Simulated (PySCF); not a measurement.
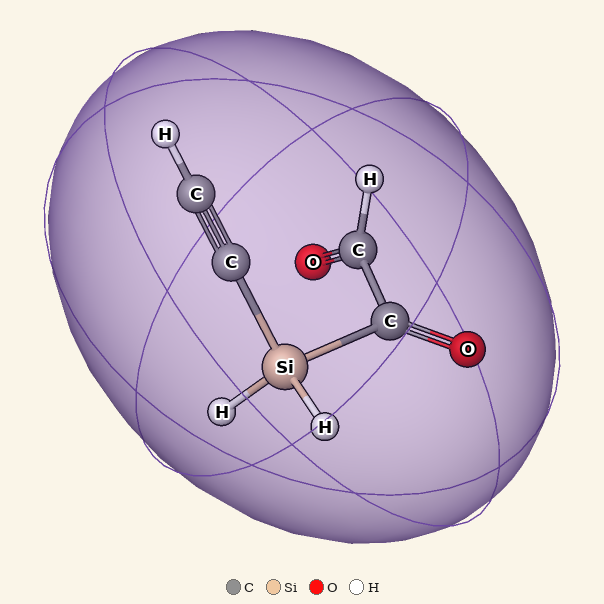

The ellipsoid shows the static dipole polarisability: its half-axes are proportional to the principal values. The computed structure is the end point of a GFN2-xTB optimisation. No frequency run is at hand to confirm it as a minimum. Level of theory: B3LYP/def2-SVPD (PySCF 2.14.0).

Question. Give the principal values, the mean and the anisotropy.

Answer. Principal values 67.0, 74.5, 92.7 bohr³; mean 78.0 bohr³ (11.57 Å³); anisotropy 22.9 bohr³, so the longest axis is 1.38 times the shortest.

The geometry is semi-empirical. Around Si such bond lengths and angles can be off by a tenth of an ångström or more and by several degrees, and values that hang on the shape move with them.

Cost: the TDDFT B3LYP/def2-SVPD run behind this (11 atoms in its input) needed 40 s of wall time on one thread of Arm Neoverse N1, with a peak memory of 0.72 GiB. The host was shared, so the time is rough.
